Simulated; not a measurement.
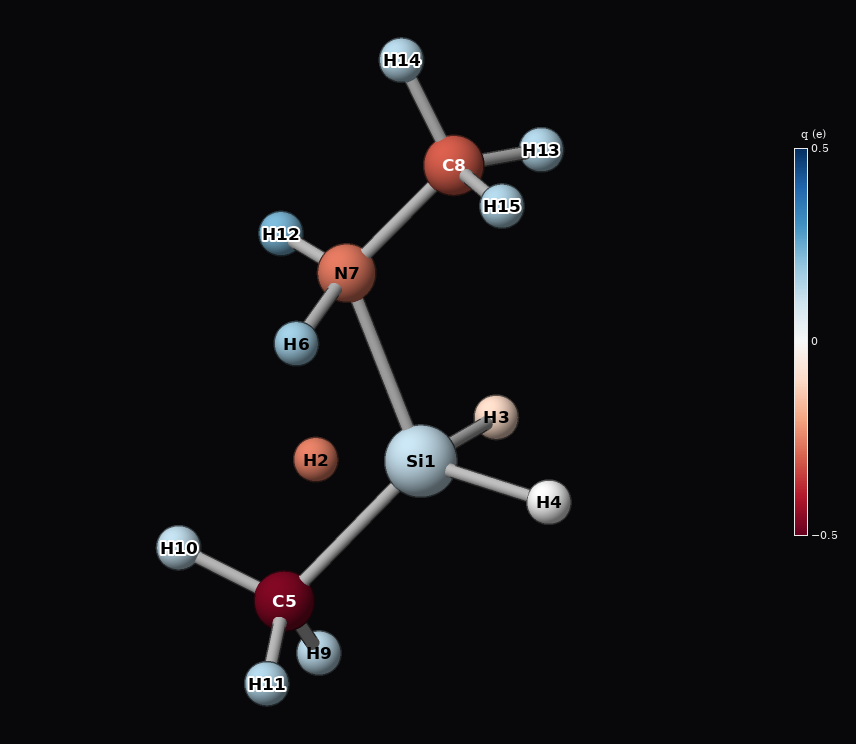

Atoms are coloured by their Mulliken charges. Computed geometry: PBE0-D4/def2-TZVP saddle-point search. Properties computed with RKS PBE0-D4/def2-TZVP.

Q: Which atom carries the highest charge (most positive or least negative)?

A: H12 (0.23 e).

Q: And the lowest?

A: C5 (−0.47 e).

List the Mulliken charges.

```
atom  value (e)
 Si1       0.12
  H2      −0.25
  H3      −0.09
  H4       0.00
  C5      −0.47
  H6       0.18
  N7      −0.26
  C8      −0.30
  H9       0.13
 H10       0.13
 H11       0.15
 H12       0.23
 H13       0.15
 H14       0.14
 H15       0.15
```

Mulliken values depend strongly on the basis set and can even reverse the polarity of a bond.

The PBE0-D4/def2-TZVP vibrational analysis behind this (15 atoms in its input) took 4.3 min of wall time on 8 threads of Intel Xeon at 2.5 GHz. The host was shared, so the time is rough. The program was a development build.
